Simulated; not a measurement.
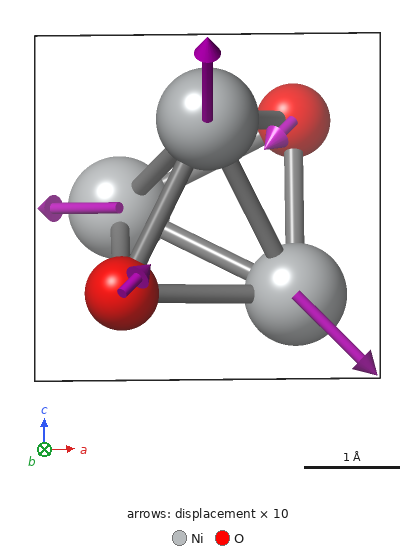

This is a relaxation of solid Ni3O2 (a generated structure, set up in R32) (coarse preliminary run). The starting structure is drawn; purple arrows show the displacements (the part carried along by the change of the cell is left out), magnified 10 times.

The picture is a ball-and-stick view of the cell of the calculation, seen along the b axis.

The calculation used an electronic-structure code, DFT PBE, scalar-relativistic, plane waves, PAW. Set-up: plane-wave cutoff 420 eV; k-point mesh 6 × 6 × 6; occupations gaussian; smearing width 0.1 eV; no spin polarisation; cell and atoms relaxed; force threshold 0.05 eV/Å; at most 80 steps.

### Atoms of which element are displaced furthest, and by how much?

Nickel: up to 0.12 Å, against 0.05 Å for oxygen.

### What happened in the run?

Over 8 accepted moves (10 points after the start) the energy falls by 0.725 eV per cell of the calculation. The largest force component goes from 1.1 to 0.02 eV/Å. Pressure: 21.05 GPa at the start and 0.24 GPa at the end. The SCF was repeated twice at an unchanged geometry on a basis and grid sized afresh for the cell, which shifted the energy by 54.9 meV per cell of the calculation at most. The largest moves relative to the cell, 0.12 Å, are those of Ni atoms. By element the largest moves are Ni 0.12 Å, O 0.05 Å. The volume changes by +10.0 %, with a = b = c 3.635 → 3.777 Å (+3.9 %), α 89.5° → 83.2°, β 89.5° → 83.2°, γ 89.5° → 83.2°. Among the contacts that change: Ni–Ni 2.229 → 2.471 Å, Ni–O 2.046 → 2.242 Å, Ni–Ni 2.261 → 2.426 Å, Ni–O 2.012 → 1.943 Å. Among the angles between lasting bonds that change: O–Ni–O 102.9° → 110.6°, O–Ni–O 100.9° → 94.8°, Ni–O–Ni 66.6° → 72.0°. The space group stays R32 (No. 155).

A run of the PBE cell relaxation behind this (5 atoms in its input) took 12 s (wall time) on 2 threads of AMD EPYC 9R45 (Zen 5), with a peak memory of 0.41 GiB. The command was `dft run input.yaml --threads 2 --pin off --max-ram 7168MiB --backend cpu --events-out ev --progress --plain --runs-dir out`. The host was shared with other jobs. The program was a development build.
